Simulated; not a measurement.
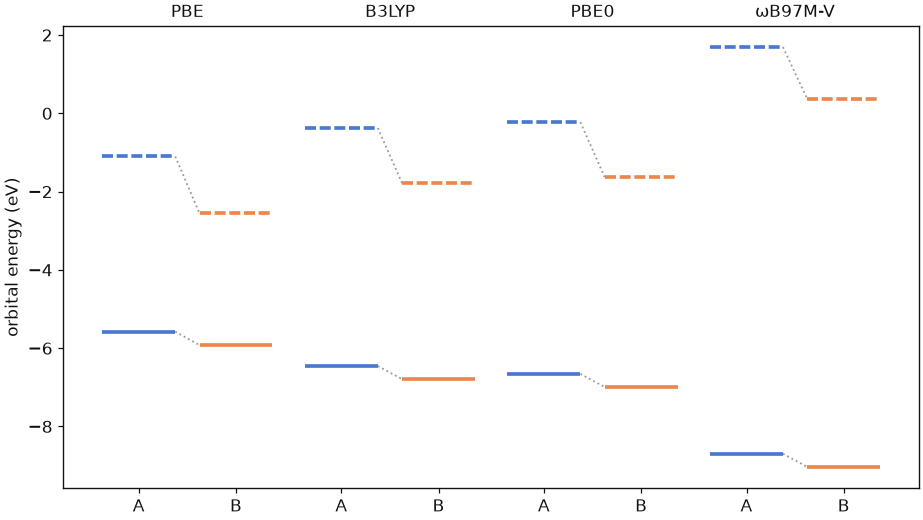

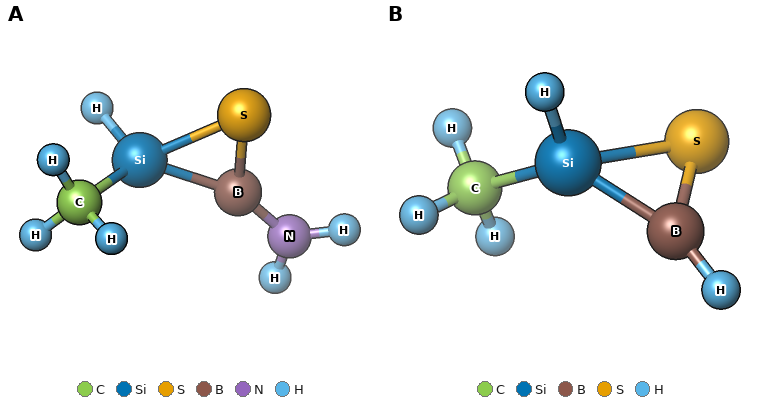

One change: A, CH₆BNSSi (SMILES C[Si@H]1SB1N), becomes B, CH₅BSSi (SMILES C[Si@H]1BS1). NH₂ on B is replaced by H. HOMO (solid) and LUMO (dashed) computed in def2-TZVPP at PBE0-D4/def2-TZVP geometries, both minima by their frequencies, gas phase. Empty levels above zero depend strongly on the basis.

What does the change do to HOMO and LUMO?

PBE: the HOMO falls by 0.35 eV, the LUMO falls by 1.46 eV, and the separation goes from 4.47 to 3.37 eV. B3LYP: the HOMO falls by 0.33 eV, the LUMO falls by 1.41 eV, and the separation goes from 6.08 to 5.00 eV. PBE0: the HOMO falls by 0.34 eV, the LUMO falls by 1.41 eV, and the separation goes from 6.43 to 5.36 eV. ωB97M-V: the HOMO falls by 0.34 eV, the LUMO falls by 1.33 eV, and the separation goes from 10.39 to 9.40 eV.

Do the functionals agree on the effect?

They agree on the direction for both levels; the HOMO shift lies between −0.35 and −0.33 eV and the LUMO shift between −1.46 and −1.33 eV, while the separations themselves differ by up to 6.0 eV between functionals.
